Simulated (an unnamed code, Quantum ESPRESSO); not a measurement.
# 1T-CoClI, 1 layer: simulated STM images, part 4 of 5

Wanted: constant-height and constant-current maps of 1T-CoClI, 1 layer.

Quantum ESPRESSO 7.5; plane-wave DFT, PBE, GBRV ultrasoft pseudopotentials; geometry and cross-check by the unnamed code with PAW datasets.

So far. Step 2 (Relaxation with the unnamed code): The relaxation lowers the energy by 127 meV an atom. Step 4 (Electrostatic potential): The vacuum slopes by 66 meV/Å, alike on both sides: the field of the images of an uncorrected polar slab, so these levels are no clean work functions.

### Step 10. Cross-check with the unnamed code

A second code with its own PAW datasets, on the same atoms.

Level of this step: plane-wave DFT, PBE, unnamed-code PAW (unnamed code).

input.yaml

```yaml
crystal:
  lattice:
    - [3.585201, 0.0, 0.0]
    - [-1.7926005, 3.1048751437, 0.0]
    - [0.0, 0.0, 18.4793226439]
  atoms:
    - { symbol: I, position: [0.6666666667, 0.3333333333, 0.4199315618] }
    - { symbol: Co, position: [0.0, 0.0, 0.5157632026], spin: 3.0 }
    - { symbol: Cl, position: [0.3333333333, 0.6666666667, 0.582987421] }
magnetization:
  spin_polarized: true
kpoints:
  mp_grid: { grid: [24, 24, 1] }
hamiltonian:
  xc: pbe
scf:
  occupations: { method: fermi_dirac, width: 0.05 }
  convergence: { dr2_threshold: 1.0e-08 }
output:
  band_densities:
    - { e_range: [-1.0, 0.0] }
    - { e_range: [0.0, 1.0] }
    - { e_range: [-0.3, 0.0] }
    - { e_range: [0.0, 2.2] }
  write_potential: true
  write_density: true
  volumetric_format: npy
```

On the command line:

```sh
$ dft run input.yaml --threads 4 --pin off --max-ram 8192MiB --backend cpu --events-out ev --progress --plain --runs-dir out
```

Numbers of over 12 decimals in the logs are rounded to 6 here.

The log of the run:

```text
[...]
Crystal: 3 atoms, lattice volume = 205.704 Å³
Basis set: ecut = 420 eV, 3955 PW (Γ)
Bands: 27, of which v1, the nominal top of the filled ones, is band 21 counted from 1 (20 counted from 0)
Symmetry: 6 space group operations
[...]
k-points: 61 of 576 (time reversal used)
[...]
Starting moments: Σ|m| = 3 μB on 1 of 3 sites
[...]
SCF iter  22: F=-13719.142078 eV  HF=-13719.142078 eV  |F-HF|=2.00e-11  |Δ(HF+E_count)|=  3.75e-10  Δρ=3.29e-7 (↑5.42e-8 ↓3.29e-7)  dr2=7.08e-11  dr2_m=4.96e-11  M=2.640 μB ∫|m|=2.692 μB  ethr=1.36e-12  ⟨swp⟩=10.1  Hψ=15317  notcnv=0
SCF 1 converged in 22 iterations: F = -13719.142078 eV  dr2 = 7.08e-11
[...]
at 1 of the mixer's solves, the last at iteration 14, it left a direction of its history that read negative out of its fit and stepped the other way along it
[...]
SCF converged after 22 iterations
Magnetization: 2.6398 μB (21.8199 up, 19.1801 down)
Absolute magnetization: 2.6916 μB (∫|ρ↑−ρ↓|, with the PAW one-centre terms)
[...]
Per-site moments (μB) at R_I (Å): [(0.098929, 1.123686), (2.232402, 0.995806), (0.146164, 0.995806)]
Free energy (F): -13719.142078 eV
[...]
Internal energy: -13719.110012 eV  (E = F + TS)
E sigma→0 (E₀):  -13719.126045 eV
Entropy (-TS):   -0.032066 eV (-10.689 meV/atom)
Fermi energy:    -0.648229 eV
[...]
--- Band table (eV; the first three rows and the last of 122) ---
  k-point 0 ↑: bands = [... 17 lower, -2.8111, -2.0461, -2.0461, -0.1669, -0.1669, 2.8171, 4.0272, 4.5623, ... 2 higher]
  k-point 1 ↑: bands = [... 17 lower, -2.8017, -2.0599, -2.0392, -0.2910, -0.1921, 2.8745, 4.0676, 4.5888, ... 2 higher]
  k-point 2 ↑: bands = [... 17 lower, -2.7948, -2.0892, -2.0236, -0.6147, -0.2628, 3.0338, 4.1782, 4.6663, ... 2 higher]
  k-point 60 ↓: bands = [... 17 lower, -0.9389, -0.8684, -0.7116, 0.3660, 0.8769, 3.8628, 5.4736, 6.4186, ... 2 higher]
--- Band densities, each state counted as filled ---
  window                                       electrons  max residual (eV)  cut levels
  e_range: [-1, 0]                   1.357639 + 2.144097             4.2e-6           0
  e_range: [0, 1]                    0.170139 + 0.973958             1.9e-4           0
  e_range: [-0.3, 0]                 0.307292 + 1.048611             4.2e-6           0
  e_range: [0, 2.2]                  0.170139 + 2.901042             3.3e-4           0
```

Run time: 42 s. Hardware: 4 threads of Arm Neoverse V1, shared host; peak memory 1.1 GiB.

This step gave:

| Quantity | Value |
| --- | --- |
| free energy | -13719.1421 eV |
| energy at zero smearing | -13719.1260 eV |
| smearing term TS | 0.03207 eV |
| Fermi energy | -0.6482 eV |
| magnetization | 2.640 μB |
| absolute magnetization | 2.692 μB |
| site moments | 0.09893, 2.232, 0.1462 μB |
| corrugation, -1 to 0 eV, current set at 2.5 Å | 0.5277 Å |
| corrugation, -1 to 0 eV, current set at 3.5 Å | 0.2859 Å |
| decay constant κ of the states from -1 to 0 eV (the density falls as exp(−2κz)) | 1.438 Å⁻¹ |
| apparent barrier height (κ/0.512)², -1 to 0 eV | 7.875 eV |
| corrugation, 0 to 1 eV, current set at 2.5 Å | 0.9197 Å |
| corrugation, 0 to 1 eV, current set at 3.5 Å | 0.2947 Å |
| decay constant κ of the states from 0 to 1 eV (the density falls as exp(−2κz)) | 1.237 Å⁻¹ |

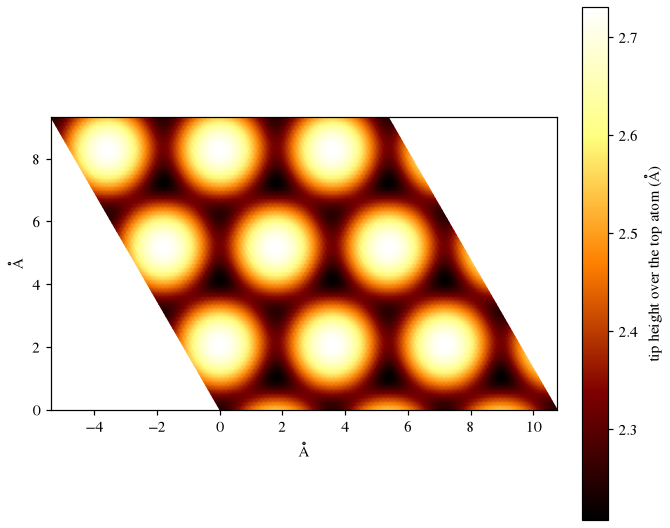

Tip height over the top atom over a1 and a2. Window -1 to 0 eV about the Fermi level; constant current, set by the mean density at 2.5 Å. The cell is repeated, with its origin at the lower left corner.

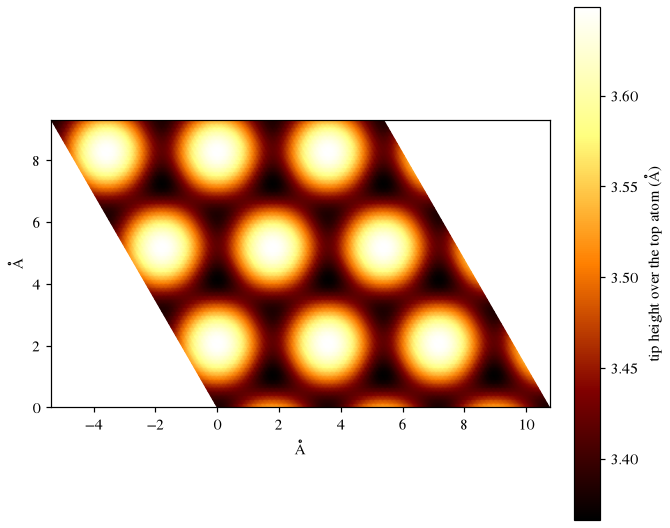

Tip height over the top atom over a1 and a2. Window -1 to 0 eV about the Fermi level; constant current, set by the mean density at 3.5 Å. The cell is repeated, with its origin at the lower left corner.

Site moment by atom:

```
atom  site moment (μB)
  I1              0.10
 Co2              2.23
 Cl3              0.15
```

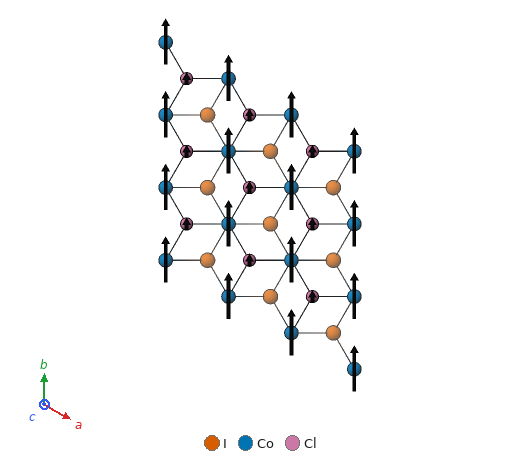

Site moment as arrows, the longest 2.23 μB. Up and down stand for the sign. Arrows give size and sign along the axis of quantisation, drawn up and down the page. Each arrow also spans its atom, so small moments look longer than they are. 3×3×1 cells are drawn. Some periodic images of atoms are drawn too.

### Step 11. SCF with pw.x, with ecutwfc = 26 and ecutrho = 130

How much does a setting matter? One run is repeated with a change.

Level of this step: plane-wave DFT, PBE, GBRV ultrasoft pseudopotentials (Quantum ESPRESSO 7.5).

scf.w0.in

```
&control
  prefix = 'scf.w0'
  outdir = './out'
  pseudo_dir = './pseudo'
  calculation = 'scf'
  tprnfor = .true.
/
&system
  ibrav = 0
  nat = 3
  ntyp = 3
  ecutwfc = 26
  ecutrho = 130
  occupations = 'smearing'
  smearing = 'gaussian'
  degauss = 0.01
  nspin = 2
  starting_magnetization(2) = 0.5
/
&electrons
  conv_thr = 1e-07
  mixing_beta = 0.4
  electron_maxstep = 120
  mixing_mode = 'local-TF'
/
ATOMIC_SPECIES
  I   126.9045  i_pbe_v1.uspp.F.UPF
  Co  58.9332  co_pbe_v1.2.uspp.F.UPF
  Cl  35.4500  cl_pbe_v1.4.uspp.F.UPF
CELL_PARAMETERS angstrom
  3.58520100001537 0.00000000000000 0.00000000000000
  -1.79260050000769 3.10487514368669 0.00000000000000
  0.00000000000000 0.00000000000000 18.47932264390000
ATOMIC_POSITIONS crystal
  I   0.666666666667 0.333333333333 0.419931561794
  Co  0.000000000000 0.000000000000 0.515763202579
  Cl  0.333333333333 0.666666666667 0.582987421027
K_POINTS automatic
  12 12 1 0 0 0
```

On the command line:

```sh
$ OMP_NUM_THREADS=1 mpirun -n 4 pw.x -nk 4 -in scf.w0.in > scf.w0.out
```

The log of the run:

```text
[banner, memory and clock lines left out]
Program PWSCF v.7.5 starts
[citation notice left out]

[...]
Message from routine setup:
[...]
bravais-lattice index     =            0
     lattice parameter (alat)  =       6.7750  a.u.
     unit-cell volume          =    1388.1625 (a.u.)^3
     number of atoms/cell      =            3
     number of atomic types    =            3
     number of electrons       =        31.00
     number of Kohn-Sham states=           20
     kinetic-energy cutoff     =      26.0000  Ry
     charge density cutoff     =     130.0000  Ry
     scf convergence threshold =      1.0E-07
     mixing beta               =       0.4000
     number of iterations used =            8  local-TF  mixing
     Exchange-correlation=  SLA  PW   PBX  PBC
                           (   1   4   3   4   0   0   0)

[...]
PseudoPot. # 1 for I  read from file:
     ./pseudo/i_pbe_v1.uspp.F.UPF
     Pseudo is Ultrasoft + core correction, Zval =  7.0
     Generated by new atomic code, or converted to UPF format
     Using radial grid of  893 points,  6 beta functions with:
                l(1) =   0
                l(2) =   0
                l(3) =   1
                l(4) =   1
                l(5) =   2
                l(6) =   2
     Q(r) pseudized with  8 coefficients,  rinner =    1.500   1.500   1.500
                                                       1.500   1.500

     PseudoPot. # 2 for Co read from file:
     ./pseudo/co_pbe_v1.2.uspp.F.UPF
     Pseudo is Ultrasoft + core correction, Zval = 17.0
     Generated by new atomic code, or converted to UPF format
     Using radial grid of  863 points,  6 beta functions with:
                l(1) =   0
                l(2) =   0
                l(3) =   1
                l(4) =   1
                l(5) =   2
                l(6) =   2
     Q(r) pseudized with  8 coefficients,  rinner =    1.200   1.200   1.200
                                                       1.200   1.200

     PseudoPot. # 3 for Cl read from file:
     ./pseudo/cl_pbe_v1.4.uspp.F.UPF
     Pseudo is Ultrasoft + core correction, Zval =  7.0
     Generated by new atomic code, or converted to UPF format
     Using radial grid of  909 points,  6 beta functions with:
                l(1) =   0
                l(2) =   0
                l(3) =   1
                l(4) =   1
                l(5) =   2
                l(6) =   2
     Q(r) pseudized with  8 coefficients,  rinner =    1.300   1.300   1.300
                                                       1.300   1.300

     atomic species   valence    mass     pseudopotential
     I                 7.00   126.90450     I ( 1.00)
     Co               17.00    58.93320     Co( 1.00)
     Cl                7.00    35.45000     Cl( 1.00)

     Starting magnetic structure
     atomic species   magnetization
     I               0.000
     Co              0.500
     Cl              0.000

      6 Sym. Ops. (no inversion) found

[...]
number of k points=    19  Gaussian smearing, width (Ry)=  0.0100
[...]
Dense  grid:    34855 G-vectors     FFT dimensions: (  25,  25, 128)

     Smooth grid:    24641 G-vectors     FFT dimensions: (  24,  24, 120)

     Check: negative core charge=   -0.000050
     Generating pointlists ...
     new r_m :   0.3134 (alat units)  2.1235 (a.u.) for type    1
     new r_m :   0.2778 (alat units)  1.8818 (a.u.) for type    2
     new r_m :   0.2778 (alat units)  1.8818 (a.u.) for type    3

     Initial potential from superposition of free atoms

     starting charge      29.9999, renormalised to      31.0000

     negative rho (up, down):  8.336E-03 8.054E-03
     Starting wfcs are   21 randomized atomic wfcs

     Self-consistent Calculation

     iteration #  1     ecut=    26.00 Ry     beta= 0.40
     Davidson diagonalization with overlap
     ethr =  1.00E-02,  avg # of iterations =  6.1

     negative rho (up, down):  1.507E-02 1.079E-02

     total energy              =    -396.53010408 Ry
     estimated scf accuracy    <       6.06490647 Ry

     total magnetization       =     4.89 Bohr mag/cell
     absolute magnetization    =     5.06 Bohr mag/cell

     iteration #  2     ecut=    26.00 Ry     beta= 0.40
[...]
negative rho (up, down):  1.237E-02 1.043E-02

[...]
total energy              =    -397.06645107 Ry
     estimated scf accuracy    <       0.78372219 Ry

     total magnetization       =     3.00 Bohr mag/cell
     absolute magnetization    =     3.27 Bohr mag/cell

     iteration #  3     ecut=    26.00 Ry     beta= 0.40
[...]
negative rho (up, down):  1.113E-02 1.040E-02

[...]
total energy              =    -397.18080499 Ry
     estimated scf accuracy    <       0.73948811 Ry

     total magnetization       =     2.33 Bohr mag/cell
     absolute magnetization    =     2.46 Bohr mag/cell

     iteration #  4     ecut=    26.00 Ry     beta= 0.40
[...]
negative rho (up, down):  7.807E-03 1.092E-02

[...]
total energy              =    -397.25049436 Ry
     estimated scf accuracy    <       0.24289967 Ry

     total magnetization       =     2.73 Bohr mag/cell
     absolute magnetization    =     2.82 Bohr mag/cell

     iteration #  5     ecut=    26.00 Ry     beta= 0.40
[...]
negative rho (up, down):  7.742E-03 1.036E-02

[...]
total energy              =    -397.26466051 Ry
     estimated scf accuracy    <       0.08006047 Ry

     total magnetization       =     2.39 Bohr mag/cell
     absolute magnetization    =     2.49 Bohr mag/cell

     iteration #  6     ecut=    26.00 Ry     beta= 0.40
[...]
negative rho (up, down):  8.156E-03 1.048E-02

[...]
total energy              =    -397.25862753 Ry
     estimated scf accuracy    <       0.07399735 Ry

     total magnetization       =     2.37 Bohr mag/cell
     absolute magnetization    =     2.47 Bohr mag/cell

[...]
iteration # 16     ecut=    26.00 Ry     beta= 0.40
[...]
negative rho (up, down):  7.932E-03 1.182E-02

[...]
total energy              =    -397.26031784 Ry
     estimated scf accuracy    <       0.00000461 Ry

     total magnetization       =     2.64 Bohr mag/cell
     absolute magnetization    =     2.70 Bohr mag/cell

     iteration # 17     ecut=    26.00 Ry     beta= 0.40
[...]
negative rho (up, down):  7.941E-03 1.188E-02

[...]
total energy              =    -397.26031775 Ry
     estimated scf accuracy    <       0.00000140 Ry

     total magnetization       =     2.64 Bohr mag/cell
     absolute magnetization    =     2.71 Bohr mag/cell

     iteration # 18     ecut=    26.00 Ry     beta= 0.40
[...]
negative rho (up, down):  7.942E-03 1.192E-02

[...]
total energy              =    -397.26031779 Ry
     estimated scf accuracy    <       0.00000029 Ry

     total magnetization       =     2.64 Bohr mag/cell
     absolute magnetization    =     2.71 Bohr mag/cell

     iteration # 19     ecut=    26.00 Ry     beta= 0.40
[...]
negative rho (up, down):  7.954E-03 1.194E-02

     Magnetic moment per site  (integrated on atomic sphere of radius R)
     atom   1 (R=0.313)  charge=  4.1093  magn=  0.1131
     atom   2 (R=0.278)  charge= 15.2260  magn=  2.2278
     atom   3 (R=0.278)  charge=  5.2754  magn=  0.1498

[...]
End of self-consistent calculation

 ------ SPIN UP ------------

          k = 0.0000 0.0000 0.0000 (  3165 PWs)   bands (ev):

   -98.0026 -61.2341 -61.0182 -61.0182 -17.1040 -15.0111  -6.6885  -5.4552
    -5.4552  -4.1763  -3.5668  -3.5668  -3.1698  -2.5598  -2.5598  -0.6771
    -0.6771   2.2301   3.0335   3.2226

          k = 0.0000 0.0962 0.0000 (  3155 PWs)   bands (ev):

   -98.0018 -61.2284 -61.0176 -61.0144 -17.0705 -14.9489  -6.6275  -5.5579
    -5.4473  -4.0841  -3.6621  -3.6015  -3.2632  -2.6172  -2.5636  -1.1218
    -0.7687   2.4107   3.1938   3.3275

[...]
the Fermi energy is    -1.1380 ev

!    total energy              =    -397.26031772 Ry
     estimated scf accuracy    <       0.00000003 Ry
     smearing contrib. (-TS)   =      -0.00447163 Ry
     internal energy E=F+TS    =    -397.25584609 Ry

     The total energy is F=E-TS. E is the sum of the following terms:
     one-electron contribution =   -1344.41100585 Ry
     hartree contribution      =     674.49694289 Ry
     xc contribution           =     -90.50591707 Ry
     ewald contribution        =     363.16413393 Ry

     total magnetization       =     2.64 Bohr mag/cell
     absolute magnetization    =     2.71 Bohr mag/cell

     convergence has been achieved in  19 iterations

     negative rho (up, down):  7.954E-03 1.194E-02

     Forces acting on atoms (cartesian axes, Ry/au):

     atom    1 type  1   force =     0.00000000   -0.00000000    0.00061997
     atom    2 type  2   force =     0.00000000   -0.00000000   -0.00202866
     atom    3 type  3   force =     0.00000000    0.00000000    0.00140869

     Total force =     0.002546     Total SCF correction =     0.000561
     SCF correction compared to forces is large: reduce conv_thr to get better values

[...]
```

The changed values were drawn from a wide range, not chosen for quality; the comparison shows what they did here together.

Beside the run it was changed from:

```
        quantity   this run  unchanged run  difference
free energy (eV)  -5405.002      -5407.881         2.9
  SCF iterations         19             17
```

The free energy moves by +9.6e+02 meV an atom.

(Continued in part 5 of 5.)

[Logs are printed without paths, hosts, clocks, repeated set-up lines and the standing remarks that a program may print on its own settings, such as how far it seeks lower states.]

[Hosts, paths, dates, database ids (printed as entryN), source tags and the programs' standing remarks are cut or masked in the printed files.]

[Maps of the electrostatic potential energy from the unnamed code leave out the sawtooth potential of an applied field or a dipole correction, so their vacuum need not be flat; planar profiles and work functions include it.]
